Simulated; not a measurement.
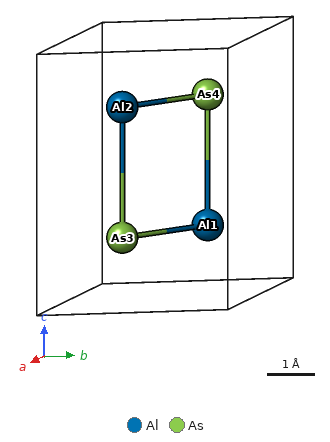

Fig. 1: The structure as given in the input (ball-and-stick view of the cell of the calculation, seen slightly off an axis; atoms are numbered from 1 in the order of the input). An atom can appear more than once, as a periodic image. Near neighbours in the periodic cell (some may lie outside the picture): Al has 5 As at 2.43 to 2.87 Å; As has 5 Al at 2.43 to 2.87 Å.

Single-point calculation, with input and output: AlAs

- system: AlAs (4 atoms in the cell)
- method: DFT, r2SCAN, plane waves, PAW, no spin polarisation

The structure was built on a prototype by a generator. The geometry comes from this level: r2SCAN. It belongs to a series of runs on one base structure; here: scf.mixing.ndim = 30. Figures and captions count atoms from 1; the log counts them from 0 in places.

Input file
```yaml
crystal:
  lattice:
    - [4.2047007346, 0.0, 0.0]
    - [-2.1023503673, 3.6413776515, 0.0]
    - [0.0, 0.0, 5.7435799456]
  atoms:
    - { symbol: Al, position: [0.3333333333, 0.6666666667, 0.25] }
    - { symbol: Al, position: [0.6666666667, 0.3333333333, 0.75] }
    - { symbol: As, position: [0.6666666667, 0.3333333333, 0.25] }
    - { symbol: As, position: [0.3333333333, 0.6666666667, 0.75] }
kpoints:
  mp_grid: { grid: [6, 6, 4] }
hamiltonian:
  xc: r2scan
scf:
  occupations: { method: fermi_dirac, width: 0.02 }
  n_extra_bands: 5
  mixing: { ndim: 30 }
  max_iter: 72
output:
  forces: true
  stress: true
  eigenvalues: true
```

Run on 4 threads of Arm Neoverse N1, 112 GiB of memory available, shared host.

Command:
```bash
dft run input.yaml --threads 4 --pin off --max-ram 3686MiB --backend cpu --events-out ev --progress --plain --runs-dir out
```

Log
```
scf.n_extra_bands = 5 over 18 filled bands (N_el = 36.0): the run solves 23 bands
Engine: dft, aarch64-unknown-linux-gnu
Pseudopotentials: kind: paw
Pseudopotential: Al, paw, valence charge 3, recommended cutoff 500 eV (meta_gga), Al.paw
Pseudopotential: As, paw, valence charge 15, recommended cutoff 500 eV (meta_gga), As.paw
Functional definition: r2SCAN
  parameter k0 = 0.174
  parameter k1 = 0.065
  parameter a1 = 4.9479
  exchange = r2scan_x(k0 = k0, k1 = k1, a1 = a1)
  correlation = r2scan_c
Crystal: 4 atoms, lattice volume = 87.939 Å³
Basis set: ecut = 500 eV, 2223 PW (Γ), exchange–correlation on 128×128×180 points (64 copies of the dense FFT grid, shifted against one another)
Bands: 23, of which v1, the nominal top of the filled ones, is band 18 counted from 1 (17 counted from 0)
Symmetry: 24 space group operations
Space group: P63/mmc (ITA 194), of the structure as read, at distance tolerance 4.4e-5 Å
k-points: 21 of 144
Non-local potential: Al, projectors of the file, l = 0: 2, l = 1: 2, l = 2: 1
Non-local potential: As, projectors of the file, l = 0: 2, l = 1: 2, l = 2: 3, l = 3: 1
PAW form: soft (Blöchl's): semilocal exchange-correlation on the pseudo side does not see the compensation charge
PAW frozen core: Al, regenerated for the run's functional (the file was generated under x = pbe(κ = 0.804, μ = 0.2195149727645171), c = pbe(β = 0.06672455060314922))
PAW frozen core: As, regenerated for the run's functional (the file was generated under x = pbe(κ = 0.804, μ = 0.2195149727645171), c = pbe(β = 0.06672455060314922))
PAW one-centre angular grid: Al, 302 points (default); XC on 160 Gauss nodes
PAW one-centre angular grid: As, 590 points (default); XC on 160 Gauss nodes
Initial density: superposition of atomic densities (neutral atoms: chi_scale 0, normalization atom), corrected by the library's trained network
Initial wavefunctions: pseudopotential atomic-orbital guess
Functional: x = r2scan, c = r2scan; τ floored in thin density (d = 2e-4 eV/Å³)
SCF iter   1: F=—  HF=-10811.145049 eV  |F-HF|=—  |Δ(HF+E_count)|=         —  Δρ=4.73e-3  dr2=3.90e-2  dr2_τ=1.62e-2  ethr=1.77e-3  ⟨swp⟩=6.6  Hψ=2396  notcnv=0
preconditioner: auto → LDOS  [insulator: Δε(μ)=0.111 eV  Ē_g=9.240 eV  σ=0.020 eV  W_gap=0.81  n_scr=22 (ndim 30)  ℏωp=15.8 eV  f_vac=0.027  D(μ)=0.64/eV (n_scr^D=2)  ε∞_Penn≈3.9  β→1.0]
SCF iter   2: F=—  HF=-10811.198139 eV  |F-HF|=—  |Δ(HF+E_count)|=   5.31e-2  Δρ=2.99e-3  dr2=1.12e-2  dr2_τ=2.59e-4  ethr=1.08e-4  ⟨swp⟩=3.0  Hψ=1192  notcnv=0  defer=16
SCF iter   3: F=—  HF=-10811.187607 eV  |F-HF|=—  |Δ(HF+E_count)|=   1.05e-2  Δρ=7.24e-4  dr2=6.16e-4  dr2_τ=5.21e-6  ethr=3.10e-5  ⟨swp⟩=3.0  Hψ=981  notcnv=0  defer=16
SCF iter   4: F=—  HF=-10811.187497 eV  |F-HF|=—  |Δ(HF+E_count)|=   1.10e-4  Δρ=1.56e-4  dr2=2.45e-5  dr2_τ=1.31e-7  ethr=1.71e-6  ⟨swp⟩=2.0  Hψ=934  notcnv=0  defer=16
SCF iter   5: F=—  HF=-10811.187501 eV  |F-HF|=—  |Δ(HF+E_count)|=   3.96e-6  Δρ=2.13e-5  dr2=2.38e-7  dr2_τ=9.12e-9  ethr=6.81e-8  ⟨swp⟩=2.0  Hψ=638  notcnv=0  defer=16
SCF iter   6: F=-10811.187502 eV  HF=-10811.187502 eV  |F-HF|=6.33e-10  |Δ(HF+E_count)|=   2.78e-7  Δρ=4.03e-6  dr2=1.49e-8  dr2_τ=1.21e-10  ethr=2.78e-10  ⟨swp⟩=8.3  Hψ=2087  notcnv=0
SCF 1 converged in 6 iterations: F = -10811.187502 eV  dr2 = 1.49e-8
  greatest PAW one-centre occupation: 0.999 electrons in one spin orbital (limit 2), on the As atom at site 3 (counted from 0), in its partial waves of l = 2
```

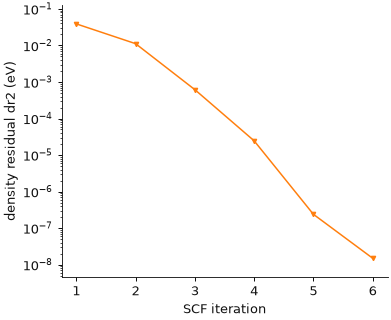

Fig. 2: Convergence of the self-consistent field: density residual dr2 against the SCF iteration. The residual falls at every step.

```
SCF converged after 6 iterations
Free energy (F): -10811.187502 eV
Harris-Foulkes:  -10811.187502 eV  (|F-HF|=6.33e-10)
Internal energy: -10811.186721 eV  (E = F + TS)
E sigma→0 (E₀):  -10811.187111 eV
Entropy (-TS):   -0.000781 eV (-0.195 meV/atom)
Fermi energy:    7.536914 eV
--- Per-component energies (eV) ---
  E_band       = -538.847965
  E_kinetic    = 254.098465
  E_local      = -4186.401439  (includes V_loc(G=0)·N_el)
  E_nonlocal   = -1321.469939
  E_hartree    = 2251.236267
  E_xc         = -222.486182
  E_vxc        = -231.847081  (∫ρ·V_xc dr)
  E_paw        = -4641.644169  (= ΣΔE_a)
  E_vpaw       = 432.985888  (= ΣTr[D̂ρ^β])
  E_aug_tail   = -0.000014  (compensation charges beyond the density's cutoff)
  E_vtau       = 11.317934  (kinetic-family band-sum trace: ∫τ·v_τ [+ j·A + Jᵃ·Aᵃ] dr)
  E_ewald      = -2941.484679
  E_core_change = -3.035032  (= ΣΔE_core)
  E_smearing   = -0.000781  (= −TS)
  E_closure    = 0.000000  (closes the sum)
  Σ components = -10811.187502   (vs F -10811.187502, Δ=0.00e0)
--- Forces (eV/Å), atoms counted from 1 ---
  atom   1  Al    -0.00000000    -0.00000000     0.00000000
  atom   2  Al     0.00000000     0.00000000     0.00000000
  atom   3  As     0.00000000    -0.00000000     0.00000000
  atom   4  As    -0.00000000     0.00000000     0.00000000
  max |Σ_I F_I| component: 1.85e-17 eV/Å
--- Stress (GPa, compression-positive) ---
        0.003403       0.000000       0.000000
        0.000000       0.003403       0.000000
        0.000000       0.000000       0.014219
  P = ⅓ Tr σ = 0.0070 GPa (0.070 kbar)
--- Band table (eV; the first three rows and the last of 21) ---
  k-point 0: bands = ["-28.3941", "-28.3941", "-28.3940", "-28.3940", "-28.3689", "-28.3679", "-28.3622", "-28.3622", "-28.3590", "-28.3590", "-5.9685", "-3.6819", "1.6914", "4.5498", "4.5498", "6.1803", "6.1803", "6.5174", "8.2901", "9.3268", "10.3296", "10.3296", "12.3663"]
  k-point 1: bands = ["-28.3941", "-28.3941", "-28.3940", "-28.3940", "-28.3687", "-28.3680", "-28.3617", "-28.3617", "-28.3594", "-28.3594", "-5.7353", "-4.1898", "2.5590", "4.7441", "4.7441", "5.8869", "5.8869", "6.5207", "6.9766", "10.3905", "10.3905", "10.4550", "11.7764"]
  k-point 2: bands = ["-28.3941", "-28.3941", "-28.3941", "-28.3941", "-28.3684", "-28.3684", "-28.3606", "-28.3606", "-28.3606", "-28.3606", "-5.0778", "-5.0778", "4.4247", "4.4247", "5.2663", "5.2663", "5.2663", "5.2663", "8.4128", "8.4128", "10.8787", "10.8787", "10.8787"]
  k-point 20: bands = ["-28.3938", "-28.3938", "-28.3935", "-28.3935", "-28.3679", "-28.3679", "-28.3608", "-28.3608", "-28.3606", "-28.3606", "-3.9101", "-3.9101", "0.6213", "0.6213", "2.9055", "2.9055", "6.9771", "6.9771", "10.0059", "10.0059", "12.7602", "12.7602", "13.2285"]
```

Key numbers

| quantity | value |
| --- | --- |
| outcome | converged |
| space group (tolerance 0.01 Å) | P6₃/mmc (194) |
| electrons treated | 36 |
| free energy | −10811.1875 eV |
| Fermi energy | 7.537 eV |
| band gap | none (metallic) |
| pressure | 0.01 GPa |
| largest force (length of the vector) | under 0.001 eV/Å |
| wall time | 3.5 s (CPU time 12 s) |
| peak memory | 0.58 GiB |

Settings chosen away from the usual ones: scf.mixing.ndim = 30.
